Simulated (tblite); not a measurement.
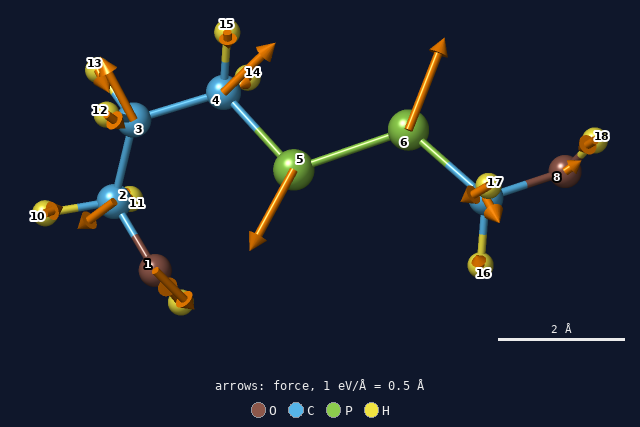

Starting geometry of C4H10O2P2 with the computed forces as orange arrows. The picture is a ball-and-stick view, seen at a tilt.

These are results of GFN2-xTB geometry optimisation, gas phase in tblite 0.8.0, not measurements. 

Question: What follows when this structure is relaxed?

Answer: It isn't relaxed: the largest force vector, on a P atom, is 3.21 eV/Å. The final displacements have little in common with the starting forces (cosine between the two patterns 0.02). The largest move after the best rigid fit is that of an H atom, 1.22 Å. By element the largest moves are H 1.22 Å, P 0.93 Å, O 0.89 Å, C 0.71 Å. Some distances before and after: O–P 2.893 → 2.543 Å, H–O 1.008 → 0.963 Å, C–H 1.135 → 1.092 Å, C–C 1.483 → 1.522 Å. Among the angles between lasting bonds that change: P–P–C 122.4° → 98.4°, C–P–P 116.8° → 99.1°, O–C–C 115.1° → 106.6°. Groups turn about C–P by about 70°, C–P by about 55°, C–O by about 50°. Over 160 geometry steps the energy falls by 143.7 kJ/mol. The run took 2.3 s on 1 thread of Intel(R) Xeon(R) Platinum 8259CL CPU @ 2.50GHz, on a shared host.
